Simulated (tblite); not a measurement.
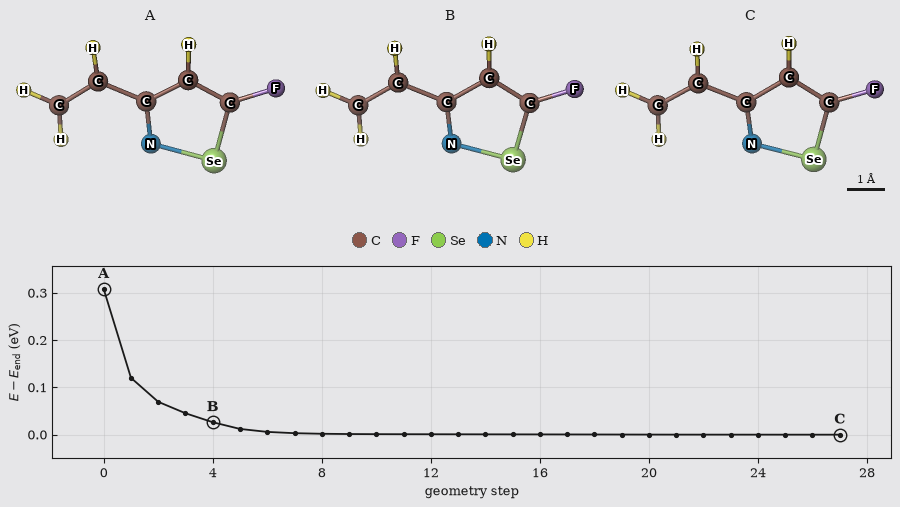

Frames of a relaxation of C$_{5}$H$_{4}$FNSe, marked on the history of the run. Style: ball-and-stick. Shown at a tilt.

The calculation used GFN2-xTB geometry optimisation, gas phase (tblite 0.8.0). 

**What happens along the run?**

The atom that moves furthest after the best rigid fit is an H atom (0.12 Å). Largest moves by element: H 0.12 Å, C 0.09 Å, F 0.04 Å, Se 0.04 Å, N 0.03 Å. Some distances before and after: C–C 1.352 → 1.426 Å, C–H 1.124 → 1.075 Å, N–Se 1.821 → 1.773 Å, C–Se 1.898 → 1.861 Å. Among the angles between lasting bonds that change: C–C–H 122.3° → 115.2°, C–C–C 117.9° → 110.9°, C–C–H 120.3° → 124.6°. The energy falls by 0.308 eV in 27 geometry steps. The run took 0.43 s on 1 thread of Intel(R) Xeon(R) Processor @ 2.50GHz (shared host). From step 0 to 4: a C atom moves most (0.07 Å), energy −0.282 eV. From step 4 to 27: an H atom moves most (0.07 Å), energy −0.026 eV.

```
step  E − E(0), eV
   0        0.0000
   1       -0.1879
   2       -0.2387
   3       -0.2629
   4       -0.2819
   5       -0.2961
   6       -0.3024
   7       -0.3051
   8       -0.3063
   9       -0.3069
  10       -0.3071
  11       -0.3073
  12       -0.3073
  13       -0.3074
  14       -0.3075
  15       -0.3076
  16       -0.3077
  17       -0.3078
  18       -0.3079
  19       -0.3080
  20       -0.3081
  21       -0.3081
  22       -0.3082
  23       -0.3082
  24       -0.3082
  25       -0.3082
  26       -0.3082
  27       -0.3082
```
